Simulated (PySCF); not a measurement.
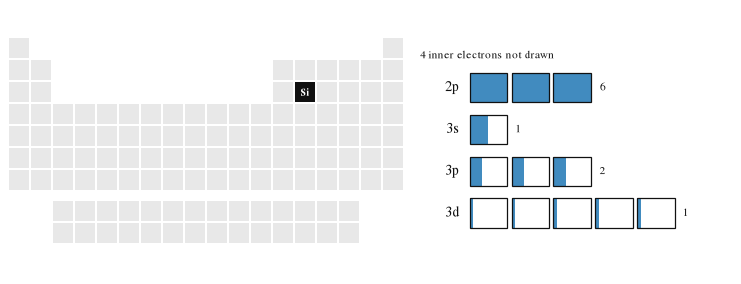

Figure 1. Left, the place of silicon in the periodic table; right, the outer shells of the nominal configuration: a box for each of the 2l + 1 orbitals, shaded by the share of the shell that is filled, with the electron count at the right.

Atomic calculation, with input and output: Si

- system: Si, configuration 1s2 2s2 2p6 3s1 3p2 3d1, multiplicity 5.
- method: unrestricted M06-L, dyall-acv3z, spin-free X2C-1e, Gaussian nucleus (PySCF)

**Input**
```python
from pyscf import gto, scf, dft, mp, cc
import basis_set_exchange as bse
mol = gto.M(atom="Si 0 0 0", charge=0, spin=4, symmetry="D2h",
            basis=gto.basis.parse(bse.get_basis("dyall-acv3z", elements=["Si"], fmt="nwchem")),
            nucmod="G")
mf = dft.UKS(mol, xc="M06L").sfx2c1e()
mf.irrep_nelec = {'Ag': (4, 2), 'B1u': (1, 1), 'B2u': (2, 1), 'B3u': (2, 1)}
mf.kernel()
```

The script is an equivalent of what the driver set up; the driver started from orbitals of its own, so the log can be shorter than this script's would be, and it computed the properties (radii, ⟨L²⟩, response) afterwards. It held the occupations shell by shell, which the script's counts by irreducible representation don't always enforce.

Hardware: 1 CPU thread, shared host.

**The program's output (extracts)**
```
damping factor = 0
level_shift factor = 0
DIIS = <class 'pyscf.scf.diis.CDIIS'>
diis_start_cycle = 1
diis_space = 10
diis_damp = 0
SCF conv_tol = 1e-09
SCF conv_tol_grad = None
number electrons alpha = 9  beta = 5
XC functionals = M06L
    Y. Zhao and D. G. Truhlar.,  J. Chem. Phys. 125, 194101 (2006)
    Y. Zhao and D. G. Truhlar.,  J. Chem. Phys. 125, 194101 (2006)
    Y. Zhao and D. G. Truhlar.,  Theor. Chem. Acc. 120, 215 (2008)
cycle= 1 E= -289.554566429639  delta_E= -0.00591  |g|= 0.195  |ddm|= 0.676
cycle= 2 E= -289.555065837889  delta_E= -0.000499  |g|= 0.0258  |ddm|= 0.896
cycle= 3 E= -289.555794339588  delta_E= -0.000729  |g|= 0.0176  |ddm|= 1.02
cycle= 4 E= -289.553380875765  delta_E= 0.00241  |g|= 0.00278  |ddm|= 0.656
cycle= 5 E= -289.55339188471  delta_E= -1.1e-05  |g|= 0.00118  |ddm|= 0.0321
cycle= 6 E= -289.553394968788  delta_E= -3.08e-06  |g|= 0.000393  |ddm|= 0.0135
cycle= 7 E= -289.5533951745  delta_E= -2.06e-07  |g|= 0.000101  |ddm|= 0.00464
cycle= 8 E= -289.553395177636  delta_E= -3.14e-09  |g|= 2.97e-05  |ddm|= 0.000948
cycle= 9 E= -289.553395177367  delta_E= 2.69e-10  |g|= 8.38e-06  |ddm|= 0.000888
converged SCF energy = -289.553395177367  <S^2> = 6.0002738  2S+1 = 5.0001095
```

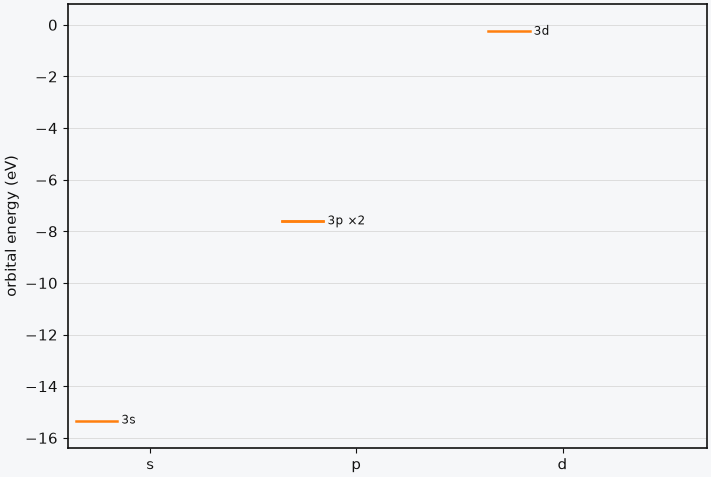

Figure 2. Orbital energies of the mean field, from the top down to −15.3 eV, by angular momentum, α spin at the left of each column and β at the right; ×n counts the orbitals under one label. Empty levels that the record names by l alone aren't drawn. The highest filled orbital is 3d α at −0.250 eV, the lowest empty one p α at −7.44 eV.

**Results in brief**

| quantity | value |
| --- | --- |
| outcome | converged |
| total energy | −289.553395 hartree |
| ⟨S²⟩ | 6.000 |
| ⟨L²⟩ | 7.93 |
| SCF iterations | 9 |
| CPU time | 10 s (integrals apart) |

**Remarks**

The driver held the occupations shell by shell, and empty p and s levels lie below the filled 3d. The script shown fixes the counts by irreducible representation only, so by itself it can fall to another configuration. This is not the ground configuration of the species. ⟨L²⟩ departs from that of the intended term, so the determinant mixes terms.
